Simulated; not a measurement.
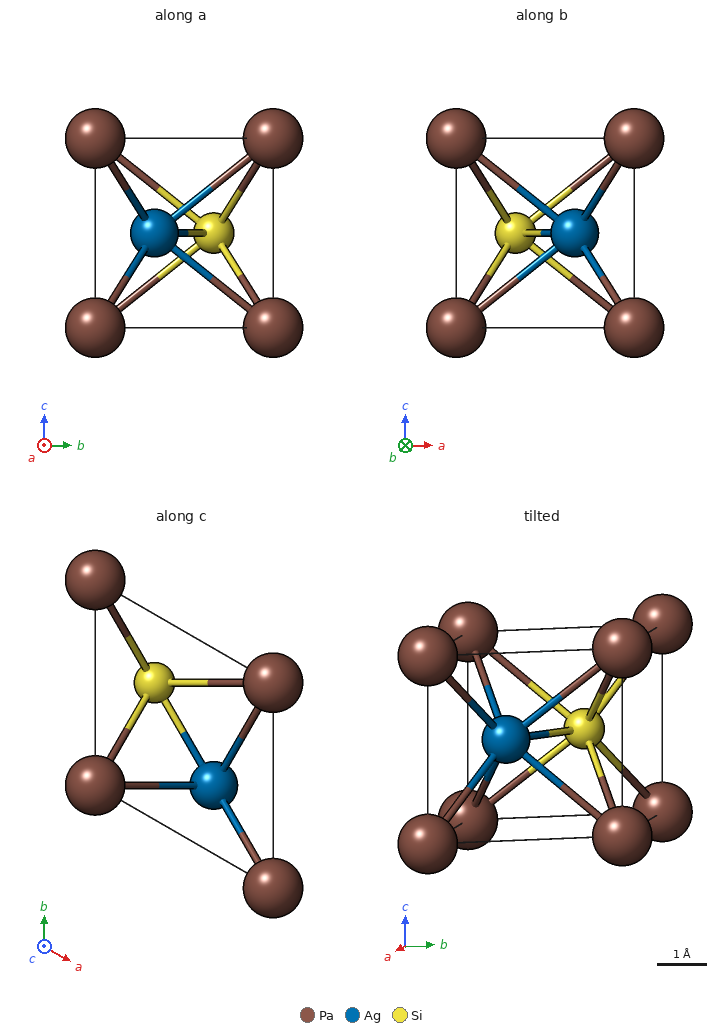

We look at a ball-and-stick model of the crystal along the a axis, along the b axis, along the c axis and slightly off an axis. The edges of the conventional unit cell are marked.

Lattice parameters: a = 4.251 Å, b = 4.251 Å, c = 3.917 Å, α = 90.00°, β = 90.00°, γ = 120.00°.

**Set out the cell and atoms as a table of Wyckoff sites.**

Space group P-6m2 (No. 187).
```csv
atom,site,x,y,z
Pa,1a,0.0000,0.0000,0.0000
Ag,1f,0.6667,0.3333,0.5000
Si,1d,0.3333,0.6667,0.5000
```

Its origin is a structure type filled with these elements by a generator (whether the compound takes this form wasn't checked). It was relaxed with DFT PBEsol, scalar-relativistic, plane waves, PAW under a constraint or pressure on the cell, so some stress remains.

Timing: the PBEsol fixed-volume relaxation behind this (3 atoms in its input) took 8.7 s (wall time) on 4 threads of Arm Neoverse V1, with a peak memory of 0.45 GiB. The host was shared with other jobs. The program was a development build.
